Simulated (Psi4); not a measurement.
Run report: CO2, geometry relaxation

System: CO2, SMILES O=C=O.
Method: r2SCAN/3-21G, RKS (Psi4 1.11).

The geometry comes from this level: PBE0-D4/def2-TZVP.

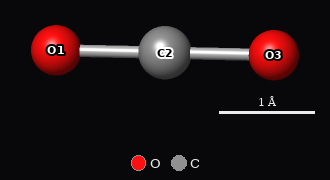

**Figure 1.** The input geometry (ball-and-stick view, seen at a tilt; atoms are numbered from 1 in the order of the input).

### Results in brief

```json
{"quantity": "outcome", "value": "converged"}
{"quantity": "total energy", "value": "−187.438336 hartree"}
{"quantity": "basis functions", "value": "27"}
{"quantity": "HOMO", "value": "−8.85 eV"}
{"quantity": "LUMO", "value": "−0.13 eV"}
{"quantity": "dipole moment", "value": "0.00 D"}
{"quantity": "hardware", "value": "1 thread of Intel Xeon (Granite Rapids), 64 GiB of memory available, shared host"}
{"quantity": "wall time", "value": "11 s"}
{"quantity": "peak memory", "value": "0.36 GiB"}
```

### Input (run.py)
```python
import numpy as np
from ase.calculators.psi4 import Psi4
from ase import Atoms
from ase.optimize import LBFGS

a = Atoms(['O', 'C', 'O'], positions=[
    [0.371620, -1.091900, 0.088230],
    [0.000120, 0.000050, 0.000070],
    [-0.371750, 1.091850, -0.088290],
])
calc = Psi4(atoms=a, method='r2scan', basis='3-21G', memory='1600MB', num_threads=1, charge=0, multiplicity=1, label='psi4-calc')
a.calc = calc

opt = LBFGS(a)
done = opt.run(fmax=0.01, steps=60)
print('converged:', done)
for s, p in zip(a.symbols, a.positions):
    print(f'{s:2s} {p[0]:12.6f} {p[1]:12.6f} {p[2]:12.6f}')
```

Launched with:
```bash
python run.py
```

### Output
```
gradient() will perform analytic gradient computation.

   => Loading Basis Set <=

    Name: 3-21G
    Role: ORBITAL
    Keyword: BASIS

         ---------------------------------------------------------
                                   SCF
                              RKS Reference
                        1 Threads,   1525 MiB Core
         ---------------------------------------------------------

  ==> Geometry <==

    Molecular point group: c1
    Full point group: C1

    Geometry (in Angstrom), charge = 0, multiplicity = 1:

       Center              X                  Y                   Z               Mass
    ------------   -----------------  -----------------  -----------------  -----------------
         O            0.382062344517    -1.122412642918     0.090719411679    15.994914619570
         C            0.000047935042    -0.000000225338     0.000024129412    12.000000000000
         O           -0.382098307228     1.122412811975    -0.090737514492    15.994914619570

  Running in c1 symmetry.

  Rotational constants: A = 396679590.25603  B =      0.37267  C =      0.37267 [cm^-1]
  Rotational constants: A = 11892154940128.81445  B =  11172.42543  C =  11172.42542 [MHz]
  Nuclear repulsion =   56.961602081742747

  Charge       = 0
  Multiplicity = 1
  Electrons    = 22
  Nalpha       = 11
  Nbeta        = 11

  ==> Algorithm <==

  SCF Algorithm Type is DF.
  DIIS enabled.
  MOM disabled.
  Fractional occupation disabled.
  Guess Type is SAD.
  Energy threshold   = 1.00e-08
  Density threshold  = 1.00e-08
  Integral threshold = 1.00e-12

  ==> Primary Basis <==

  Basis Set: 3-21G
    Blend: 3-21G
    Number of shells: 15
    Number of basis functions: 27
    Number of Cartesian functions: 27
    Spherical Harmonics?: false
    Max angular momentum: 1

  ==> DFT Potential <==

   => LibXC <=

    Version 7.1.2

   => Composite Functional: R2SCAN <=

    r2SCAN Meta-GGA XC Functional  (0.1021/acs.jpclett.0c02405)

    Deriv               =              1
    GGA                 =           TRUE
    Meta                =           TRUE

    Exchange Hybrid     =          FALSE
    MP2 Hybrid          =          FALSE

   => Exchange Functionals <=

    1.0000   XC_MGGA_X_R2SCAN

   => Correlation Functionals <=

    1.0000   XC_MGGA_C_R2SCAN

   => LibXC Density Thresholds  <==

    XC_MGGA_C_R2SCAN:  1.00E-15
    XC_MGGA_X_R2SCAN:  1.00E-11

   => Molecular Quadrature <=

    Radial Scheme          =       TREUTLER
    Pruning Scheme         =           NONE
    Nuclear Scheme         =       TREUTLER

    Blocking Scheme        =         OCTREE
    BS radius alpha        =              1
    Pruning alpha          =              1
    Radial Points          =             75
    Spherical Points       =            302
    Total Points           =          63232
    Total Blocks           =            540
    Max Points             =            255
    Max Functions          =             26
    Weights Tolerance      =       1.00E-15

   => Loading Basis Set <=

    Name: (3-21G AUX)
    Role: JKFIT
    Keyword: DF_BASIS_SCF

  ==> Integral Setup <==

  DFHelper Memory: AOs need 0.002 GiB; user supplied 1.012 GiB.
  SCF_SUBTYPE=INCORE selected. In-core MEM_DF algorithm will be used.
  Using in-core AOs.

  ==> MemDFJK: Density-Fitted J/K Matrices <==

    J tasked:                   Yes
    K tasked:                    No
    wK tasked:                   No
    Memory [MiB]:              1036
    Algorithm:                 Core
    Schwarz Cutoff:           1E-12
    Mask sparsity (%):       0.8230
    Fitting Condition:        1E-10

   => Auxiliary Basis Set <=

  Basis Set: (3-21G AUX)
    Blend: DEF2-UNIVERSAL-JKFIT
    Number of shells: 75
    Number of basis functions: 275
    Number of Cartesian functions: 275
    Spherical Harmonics?: false
    Max angular momentum: 4

  Cached 100.0% of DFT collocation blocks in 0.105 [GiB].

  Minimum eigenvalue in the overlap matrix is 2.1906802107E-02.
  Reciprocal condition number of the overlap matrix is 7.2343888792E-03.
    Using symmetric orthogonalization.

  ==> Pre-Iterations <==

  SCF Guess: Superposition of Atomic Densities via on-the-fly atomic UHF (no occupation information).

   -------------------------
    Irrep   Nso     Nmo
   -------------------------
     A         27      27
   -------------------------
    Total      27      27
   -------------------------

  ==> Iterations <==

                           Total Energy        Delta E     RMS |[F,P]|

   @DF-RKS iter SAD:  -187.10810532323532   -1.87108e+02   0.00000e+00
   @DF-RKS iter   1:  -187.35071693979586   -2.42612e-01   1.87756e-02 ADIIS/DIIS
   @DF-RKS iter   2:  -187.12156410257151    2.29153e-01   3.42202e-02 ADIIS/DIIS
   @DF-RKS iter   3:  -187.43689456263175   -3.15330e-01   2.54448e-03 ADIIS/DIIS
   @DF-RKS iter   4:  -187.43831330758556   -1.41874e-03   2.62430e-04 ADIIS/DIIS
   @DF-RKS iter   5:  -187.43833504795145   -2.17404e-05   4.20047e-05 DIIS
   @DF-RKS iter   6:  -187.43833464540148    4.02550e-07   5.58339e-05 DIIS
   @DF-RKS iter   7:  -187.43833553496196   -8.89560e-07   1.69578e-06 DIIS
   @DF-RKS iter   8:  -187.43833553576158   -7.99616e-10   2.60492e-08 DIIS
   @DF-RKS iter   9:  -187.43833553576167   -8.52651e-14   1.29303e-09 DIIS
  Energy and wave function converged.

  ==> Post-Iterations <==

   Electrons on quadrature grid:
      Ntotal   =   22.0000027301 ; deviation = 2.730e-06

    Orbital Energies [Eh]
    ---------------------

    Doubly Occupied:

       1A    -18.966037     2A    -18.964482     3A    -10.184733
       4A     -1.130779     5A     -1.096300     6A     -0.509932
       7A     -0.475986     8A     -0.475986     9A     -0.461159
      10A     -0.325125    11A     -0.325125

    Virtual:

      12A     -0.004764    13A     -0.004764    14A      0.065086
      15A      0.522773    16A      0.659930    17A      0.659930
      18A      0.831616    19A      1.007203    20A      1.368784
      21A      1.368784    22A      1.456244    23A      1.533014
      24A      1.589429    25A      1.589429    26A      2.931759
      27A      3.625685

    Final Occupation by Irrep:
              A
    DOCC [    11 ]
    NA   [    11 ]
    NB   [    11 ]

  @DF-RKS Final Energy:  -187.43833553576167

   => Energetics <=

    Nuclear Repulsion Energy =             56.9616020817427469
    One-Electron Energy =                -368.4722565502696625
    Two-Electron Energy =                 146.4041149066377443
    DFT Exchange-Correlation Energy =     -22.3317959738724952
    Empirical Dispersion Energy =           0.0000000000000000
    VV10 Nonlocal Energy =                  0.0000000000000000
    Total Energy =                       -187.4383355357616665

Computation Completed

Properties will be evaluated at   0.000000,   0.000000,   0.000000 [a0]

Properties computed using the SCF density matrix

 Multipole Moments:

 ------------------------------------------------------------------------------------
     Multipole            Electronic (a.u.)      Nuclear  (a.u.)        Total (a.u.)
 ------------------------------------------------------------------------------------

 L = 1.  Multiply by 2.5417464519 to convert [e a0] to [Debye]
 Dipole X            :          0.0000692           -0.0000002            0.0000691
 Dipole Y            :         -0.0000533            0.0000000           -0.0000533
 Dipole Z            :          0.0000300           -0.0000001            0.0000300
 Magnitude           :                                                    0.0000922

 ------------------------------------------------------------------------------------

	total time  =          2 seconds =       0.03 minutes

         ------------------------------------------------------------
                                   SCF GRAD
         ------------------------------------------------------------

  ==> Geometry <==

    Molecular point group: c1
    Full point group: C1

    Geometry (in Angstrom), charge = 0, multiplicity = 1:

       Center              X                  Y                   Z               Mass
    ------------   -----------------  -----------------  -----------------  -----------------
         O            0.382062344517    -1.122412642918     0.090719411679    15.994914619570
         C            0.000047935042    -0.000000225338     0.000024129412    12.000000000000
         O           -0.382098307228     1.122412811975    -0.090737514492    15.994914619570

  Nuclear repulsion =   56.961602081742747

  ==> Basis Set <==

  Basis Set: 3-21G
    Blend: 3-21G
    Number of shells: 15
    Number of basis functions: 27
    Number of Cartesian functions: 27
    Spherical Harmonics?: false
    Max angular momentum: 1

  ==> DFJKGrad: Density-Fitted SCF Gradients <==

    Gradient:                    1
    J tasked:                  Yes
    K tasked:                   No
    wK tasked:                  No
    Integrals threads:           1
    Memory [MiB]:             1144
    Schwarz Cutoff:          1E-12
    Fitting Condition:       1E-10

   => Auxiliary Basis Set <=

  Basis Set: (3-21G AUX)
    Blend: DEF2-UNIVERSAL-JKFIT
    Number of shells: 75
    Number of basis functions: 275
    Number of Cartesian functions: 275
    Spherical Harmonics?: false
    Max angular momentum: 4

  ==> DFT Potential <==

   => LibXC <=

    Version 7.1.2

   => Composite Functional: R2SCAN <=

    r2SCAN Meta-GGA XC Functional  (0.1021/acs.jpclett.0c02405)

    Deriv               =              1
    GGA                 =           TRUE
    Meta                =           TRUE

    Exchange Hybrid     =          FALSE
    MP2 Hybrid          =          FALSE

   => Exchange Functionals <=

    1.0000   XC_MGGA_X_R2SCAN

   => Correlation Functionals <=

    1.0000   XC_MGGA_C_R2SCAN

   => LibXC Density Thresholds  <==

    XC_MGGA_C_R2SCAN:  1.00E-15
    XC_MGGA_X_R2SCAN:  1.00E-11

   => Molecular Quadrature <=

    Radial Scheme          =       TREUTLER
    Pruning Scheme         =           NONE
    Nuclear Scheme         =       TREUTLER

    Blocking Scheme        =         OCTREE
    BS radius alpha        =              1
    Pruning alpha          =              1
    Radial Points          =             75
    Spherical Points       =            302
    Total Points           =          63232
    Total Blocks           =            540
    Max Points             =            255
    Max Functions          =             26
    Weights Tolerance      =       1.00E-15

  -Total Gradient:
     Atom            X                  Y                   Z
    ------   -----------------  -----------------  -----------------
       1        0.000007793903    -0.000043637588    -0.000000032359
       2        0.000038469750    -0.000071655129     0.000012886799
       3       -0.000046307310     0.000115228285    -0.000012882276

	total time  =          0 seconds =       0.00 minutes
```

### Standard output
```
Step     Time          Energy          fmax
LBFGS:    0 00:52:44    -5100.352448        3.429124
LBFGS:    1 00:52:46    -5100.430328        1.490693
LBFGS:    2 00:52:47    -5100.456454        0.174728
LBFGS:    3 00:52:49    -5100.456914        0.015881
LBFGS:    4 00:52:50    -5100.456906        0.026465
LBFGS:    5 00:52:52    -5100.456904        0.006420
converged: True
O      0.382055    -1.122413     0.090721
C      0.000041    -0.000000     0.000025
O     -0.382106     1.122413    -0.090736
```

### Trajectory as extended XYZ (Å, eV, eV/Å), 6 frames, from step=0 to step=5
```
3
Properties=species:S:1:pos:R:3:forces:R:3 step=0 energy=-5100.35249
O     0.3716   -1.0919    0.0882    1.1022  -3.2357   0.2619
C     0.0001    0.0001    0.0001   -0.0010  -0.0013  -0.0006
O    -0.3718    1.0918   -0.0883   -1.1012   3.2370  -0.2613
3
Properties=species:S:1:pos:R:3:forces:R:3 step=1 energy=-5100.43037
O     0.3874   -1.1381    0.0920   -0.4773   1.4054  -0.1130
C     0.0001    0.0000    0.0001   -0.0027   0.0013  -0.0012
O    -0.3875    1.1381   -0.0920    0.4800  -1.4067   0.1143
3
Properties=species:S:1:pos:R:3:forces:R:3 step=2 energy=-5100.45650
O     0.3826   -1.1241    0.0908   -0.0554   0.1652  -0.0129
C     0.0001    0.0000    0.0000   -0.0004  -0.0035  -0.0005
O    -0.3827    1.1241   -0.0909    0.0558  -0.1617   0.0135
3
Properties=species:S:1:pos:R:3:forces:R:3 step=3 energy=-5100.45696
O     0.3820   -1.1223    0.0907    0.0056  -0.0148   0.0015
C     0.0001    0.0000    0.0000   -0.0044   0.0095  -0.0014
O    -0.3821    1.1223   -0.0907   -0.0012   0.0053  -0.0001
3
Properties=species:S:1:pos:R:3:forces:R:3 step=4 energy=-5100.45695
O     0.3820   -1.1224    0.0907   -0.0037   0.0121  -0.0008
C     0.0000    0.0001    0.0000    0.0077  -0.0253   0.0016
O    -0.3821    1.1223   -0.0907   -0.0040   0.0131  -0.0008
3
Properties=species:S:1:pos:R:3:forces:R:3 step=5 energy=-5100.45695
O     0.3820   -1.1224    0.0907   -0.0004   0.0022   0.0000
C     0.0000    0.0000    0.0000   -0.0020   0.0037  -0.0007
O    -0.3821    1.1224   -0.0907    0.0024  -0.0059   0.0007
```

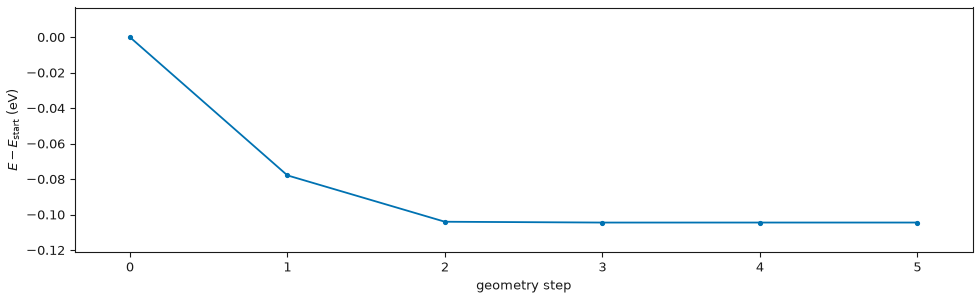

**Figure 2.** Progress of the relaxation, step by step (steps are counted from 0).

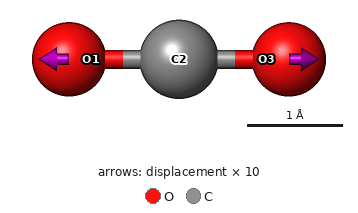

**Figure 3.** The starting structure with the displacements as pink arrows, magnified 10 times (ball-and-stick view, seen on its broad side). The two geometries are laid on each other by the best rigid fit. After 5 geometry steps the energy has fallen by 0.104 eV. The largest force component goes from 3.2 to 0.0059 eV/Å. The largest moves after the best rigid fit, 0.032 Å, are those of O1 and O3. C stays in place. Among the contacts that change: C2–O3 1.157 → 1.189 Å. (Atoms are counted from 1 in the order of the input.)

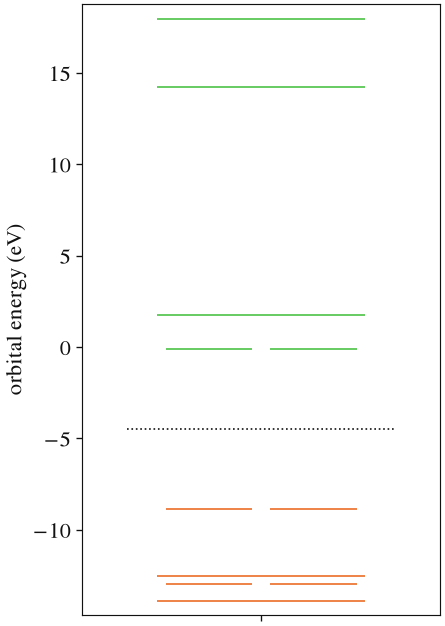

**Figure 4.** Orbital energies near the frontier; the dotted line parts filled from empty levels, and levels within 0.02 eV of each other stand side by side. Highest filled −8.85 eV, lowest empty −0.13 eV, 8.72 eV apart.
